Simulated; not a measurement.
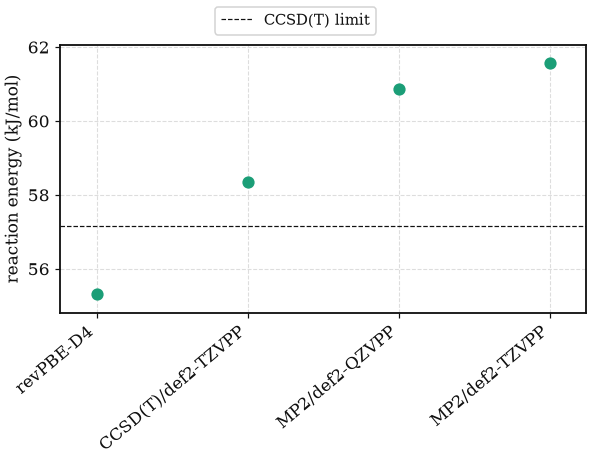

Electronic reaction energy of C₃H₇B (B1CCC1) → C₃H₇B (CC1BC1) (SMILES in brackets) at several levels (functionals in def2-TZVPP unless a basis is named), isolated molecules at PBE0-D4 triple-zeta geometries, minima by their frequencies, no zero-point or thermal terms. The line is frozen-core CCSD(T) at the basis limit (MP2 extrapolated from triple and quadruple zeta, plus CCSD(T) less MP2 in a smaller set). The distance of CCSD(T)/def2-TZVPP, MP2/def2-QZVPP and MP2/def2-TZVPP to the limit includes basis error.

> What do zero-point energy and temperature add?

Zero-point change −5.9 kJ/mol; at 298.15 K and 1 bar the CCSD(T) limit plus thermal terms gives an enthalpy of reaction of 53.5 and a free energy of 48.8 kJ/mol (harmonic PBE0-D4 modes, ideal gas).

> Give the values.

```tsv
level	kJ/mol	less CCSD(T) limit
revPBE-D4	55.3	−1.9
CCSD(T)/def2-TZVPP	58.3	1.2
MP2/def2-QZVPP	60.9	3.7
MP2/def2-TZVPP	61.6	4.4
CCSD(T) limit	57.2	0.0
```
